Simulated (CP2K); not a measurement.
# Inner-shell spectrum of tetramethylammonium, part 3 of 3

Aim: the absorption lines of gas-phase tetramethylammonium (N K edge), atom by atom, and how they depend on functional, basis and the core-level correction.

CP2K 2026.2; core excitations of tetramethylammonium by linear-response TDDFT with core-valence separation.

So far. Step 8 (Full TDDFT, N K edge): Against PBEh(45%) in aug-cc-pVDZ, the leading lines stay where they were. Step 9 (Scalar relativity, N K edge): Against PBEh(45%) in aug-cc-pVDZ, the leading line moves by +0.48 eV, to 402.99 eV.

## Step 10: Another input, N K edge

Level of this step: core excitations by linear-response TDDFT with core-valence separation, all-electron GAPW, PBEh(45%) (CP2K).

In this try the input is made faulty on purpose, to show what that does.

run.inp

```
&GLOBAL
  PROJECT mol
  RUN_TYPE ENERGY
  PRINT_LEVEL LOW
  PREFERRED_DIAG_LIBRARY SCALAPACK
&END GLOBAL
&FORCE_EVAL
  &DFT
    BASIS_SET_FILE_NAME EMSL_BASIS_SETS
    POTENTIAL_FILE_NAME POTENTIAL
    AUTO_BASIS RI_XAS MEDIUM
    CHARGE 1
    &MGRID
      CUTOFF 300
      REL_CUTOFF 50
      NGRIDS 5
    &END MGRID
    &QS
      METHOD GAPW
    &END QS
    &POISSON
      PERIODIC NONE
      PSOLVER WAVELET
    &END POISSON
    &SCF
      SCF_GUESS ATOMIC
      EPS_SCF 1.0E-07
      MAX_SCF 3
    &END SCF
    &XC
      &XC_FUNCTIONAL
        &HYB_GGA_XC_PBEH
          _BETA 0.45
        &END HYB_GGA_XC_PBEH
      &END XC_FUNCTIONAL
      &HF
        FRACTION 0.45
        &MEMORY
          MAX_MEMORY 6000
        &END MEMORY
      &END HF
    &END XC
    &XAS_TDP
      &DONOR_STATES
        DEFINE_EXCITED BY_INDEX
        ATOM_LIST 2
        STATE_TYPES 1s
        N_SEARCH 5
        LOCALIZE
      &END DONOR_STATES
      TAMM_DANCOFF T
      N_EXCITED 30
      GRID N 150 200
      &KERNEL
        RI_REGION 3
        &XC_FUNCTIONAL
          &HYB_GGA_XC_PBEH
            _BETA 0.45
          &END HYB_GGA_XC_PBEH
        &END XC_FUNCTIONAL
        &EXACT_EXCHANGE
          FRACTION 0.45
        &END EXACT_EXCHANGE
      &END KERNEL
    &END XAS_TDP
    &LOCALIZE
    &END LOCALIZE
  &END DFT
  &SUBSYS
    &CELL
      ABC 13 13 13
      PERIODIC NONE
    &END CELL
    &TOPOLOGY
      &CENTER_COORDINATES
      &END CENTER_COORDINATES
    &END TOPOLOGY
    &COORD
      C    -0.259993   -0.639581   -1.342211
      N    -0.002764   -0.002699   -0.000991
      C     0.067412    1.496443   -0.162314
      C    -1.117595   -0.354611    0.950782
      C     1.308201   -0.504272    0.552680
      H    -1.210726   -0.265214   -1.734945
      H    -0.305632   -1.725835   -1.214417
      H     0.557702   -0.374990   -2.020683
      H     0.255875    1.949348    0.816750
      H    -0.885813    1.855057   -0.563940
      H     0.882077    1.741673   -0.851452
      H    -2.062052    0.017251    0.540441
      H    -1.157122   -1.442933    1.061660
      H    -0.917397    0.115839    1.918967
      H     1.251358   -1.591551    0.667383
      H     2.111576   -0.240825   -0.142960
      H     1.484892   -0.033102    1.525249
    &END COORD
    &KIND C
      BASIS_SET aug-cc-pVDZ
      POTENTIAL ALL
    &END KIND
    &KIND N
      BASIS_SET aug-cc-pVDZ
      POTENTIAL ALL
    &END KIND
    &KIND H
      BASIS_SET aug-cc-pVDZ
      POTENTIAL ALL
    &END KIND
  &END SUBSYS
&END FORCE_EVAL
```

Run with:

```bash
OMP_NUM_THREADS=2 cp2k.psmp -i run.inp -o run.out
```

Numbers of over 12 decimals in the logs are rounded to 6 here.

What it wrote:

```text
[banner, memory and clock lines left out]
 [... set-up lines ...]
 [... banner ...]
 TOTAL NUMBERS AND MAXIMUM NUMBERS
  Total number of            - Atomic kinds:                                   3
                             - Atoms:                                         17
                             - Shell sets:                                   100
                             - Shells:                                       105
                             - Primitive Cartesian functions:                169
                             - Cartesian basis functions:                    233
                             - Spherical basis functions:                    223
  Maximum angular momentum of the orbital basis functions:                     2
 SCF PARAMETERS         Density guess:                                    ATOMIC
                        max_scf:                                               3
                        max_scf_history:                                       0
                        max_diis:                                              4
                        eps_scf:                                        1.00E-07
                        eps_scf_history:                                0.00E+00
                        eps_diis:                                       1.00E-01
                        eps_eigval:                                     1.00E-05
                        level_shift [a.u.]:                             0.000000
                        Mixing method:                           DIRECT_P_MIXING
                        No outer SCF
 Extrapolation method: initial_guess
 Number of electrons:                                                         42
 Number of occupied orbitals:                                                 21
 Number of molecular orbitals:                                                21
 Number of orbital functions:                                                223
 Number of independent orbital functions:                                    223
 SCF WAVEFUNCTION OPTIMIZATION
  Step     Update method      Time    Convergence         Total energy    Change
     1 P_Mix/Diag. 0.40E+00   21.4     4.90833037      -212.1792290269 -2.12E+02
     2 P_Mix/Diag. 0.40E+00    4.0     2.96026385      -212.6765802535 -4.97E-01
     3 P_Mix/Diag. 0.40E+00    4.0     1.93522846      -213.1003208214 -4.24E-01
  Leaving inner SCF loop after reaching     3 steps.
  Electronic density on regular grids:        -32.7076369560        9.2923630440
  Core density on regular grids:               43.0000000000       -0.0000000000
  Hard and soft densities (Lebedev):         -250.1273915425     -240.8350283212
  Total Rho_soft + Rho1_hard - Rho1_soft      -42.0000001773
  Total charge density (r-space):               0.9999998227
  Total Rho_soft + Rho0_soft (g-space):         0.9999997448
  Overlap energy of the core charge distribution:               9.30828e-06
  Self energy of the core charge distribution:               -181.176251
  Core Hamiltonian energy:                                    -31.553015
  Hartree energy:                                              71.964422
  Exchange-correlation energy:                                 -8.058429
  Hartree-Fock Exchange energy:                               -13.764286
  GAPW| Exc from hard and soft atomic rho1:                   -10.158134
  GAPW| local Eh = 1 center integrals:                        -40.354637
  Total energy:                                              -213.100321
 *******************************************************************************
 *   ___                                                                       *
 *  /   \                                                                      *
 * [ABORT]                                                                     *
 *  \___/     SCF run NOT converged. To continue the calculation regardless,   *
 *    |             please set the keyword IGNORE_CONVERGENCE_FAILURE.         *
 *  O/|                                                                        *
 * /| |                                                                        *
 * / \                                                            qs_scf.F:702 *
 *******************************************************************************
```

The job ended after 32 s (2 threads of Arm Neoverse V2, shared host; peak memory 2.3 GiB).

The run stopped without converging, so none of its numbers is a property of the system.

The fault put into the input: the SCF is cut at three steps.

## Step 11: The N K edge level by level

```
           level  exact exchange (%)  N2 (eV)
            PBE0                  25   395.67
       PBEh(45%)                  45   402.51
     PBE0 + GW2X                  25   408.30
PBEh(45%) + GW2X                  45   406.70
```

Leading lines.

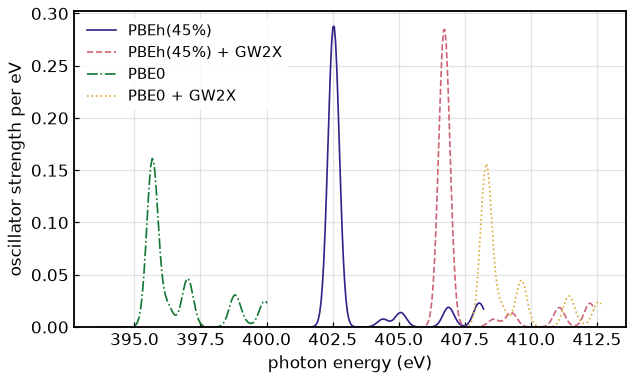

The spectrum at each level.

## Step 12: Summary of results

- N 1s ionisation energy, PBEh(45%) + GW2X: N2 413.20 eV
- N K edge, leading lines, PBEh(45%) + GW2X: N2 406.70 eV

What this shows: ZORA raises the N K line by 0.48 eV in this basis. With GW2X the ionisation energy of N2 follows the functional less (412.97 and 413.20 eV) than the term value does (4.67 and 6.50 eV). At the N K edge the leading line of N2 moves from 395.7 eV (PBE0) to 402.5 eV (PBEh(45%)); with GW2X it lies at 408.3 eV (PBE0) and 406.7 eV (PBEh(45%)). Lines are vertical, at one geometry, with no vibrational structure. GW2X ionisation energies and lines can be off by 1 to 2 eV either way, and a good line position may hide errors that cancel. These values hold no scalar relativity, about 0.2 eV for N 1s. Rydberg lines, and the discretised continuum above threshold, depend on the basis and the box. The ion (charge +1) is isolated, with no counter-ion or solvent.

[Banner, clock and machine lines of the logs are left out without a mark of their own.]

[Logs are printed without paths, hosts, clocks, repeated set-up lines and the standing remarks that a program may print on its own settings, such as how far it seeks lower states.]

[Hosts, paths, dates, database ids (printed as entryN), source tags and the programs' standing remarks are cut or masked in the printed files.]
